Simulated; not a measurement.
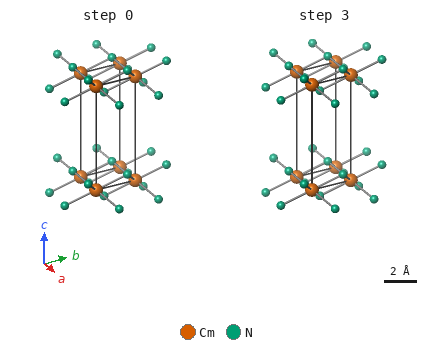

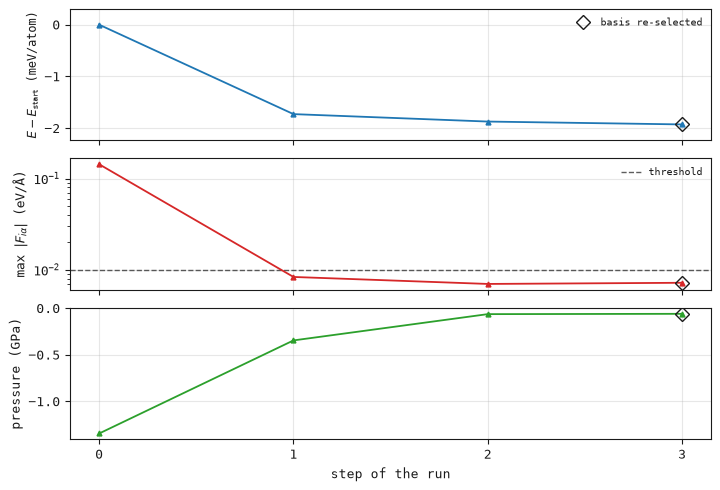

First and last geometry of a relaxation of crystalline CmN₂ (built on the CdI2 type), with the history of the run. The picture is a ball-and-stick view of the cell of the calculation, seen slightly off an axis.

Case: volume × 1.040.

Method: DFT PBE, scalar-relativistic, plane waves, PAW.

The input:
```yaml
crystal:
  lattice:
    - [3.5194877193, 0.0, 0.0]
    - [-1.7597438596, 3.0479657732, 0.0]
    - [0.0, 0.0, 6.6943661932]
  atoms:
    - { symbol: Cm, position: [0.0, 0.0, 0.0], spin: 5.26 }
    - { symbol: "N", position: [0.3333333333, 0.6666666667, 0.1301345802] }
    - { symbol: "N", position: [0.6666666667, 0.3333333333, 0.8698654198] }
basis:
  ecutwfc: 420
  ecutrho_ratio: 4
kpoints:
  mp_grid: { grid: [12, 12, 6] }
hamiltonian:
  xc: pbe
scf:
  occupations: { method: gaussian, width: 0.05 }
output:
  forces: true
  stress: true
  eigenvalues: true
  populations: true
magnetization:
  spin_polarized: true
relax:
  f_tol: 0.01
  max_steps: 40
  cell: { stress_tol: 0.1, fix: [volume] }
```

**What do the curves and the structures tell?**

It converged. The largest moves relative to the cell, 0.017 Å, are those of N2 and N3. N3 goes along +c. Cm stays in place. The drawn cell changes at constant volume: a = b 3.519 → 3.497 Å (−0.6 %), c 6.694 → 6.782 Å (+1.3 %). Among the contacts that change: Cm1–N2 2.211 → 2.197 Å. The space group stays P-3m1 (No. 164). Over 2 accepted moves (3 points after the start) the energy falls by 1.9 meV per atom. The largest force component goes from 0.14 to 0.0072 eV/Å. The pressure goes from −1.34 to −0.06 GPa. The SCF was repeated once at an unchanged geometry on a basis and grid sized afresh for the cell, which shifted the energy by 0.1 meV per atom at most. The run may lie on a higher electronic state than the lowest, so the end point isn't shown to be the ground-state structure. The run took roughly 2.5 core-minutes on a shared host.

| step | E − E(0), meV/atom | largest force component, eV/Å | pressure, GPa | note |
| --- | --- | --- | --- | --- |
| 0 | 0.00 | 0.1432 | -1.34 |  |
| 1 | -1.73 | 0.0083 | -0.34 |  |
| 2 | -1.87 | 0.0070 | -0.06 |  |
| 3 | -1.93 | 0.0072 | -0.06 | same geometry, new basis |
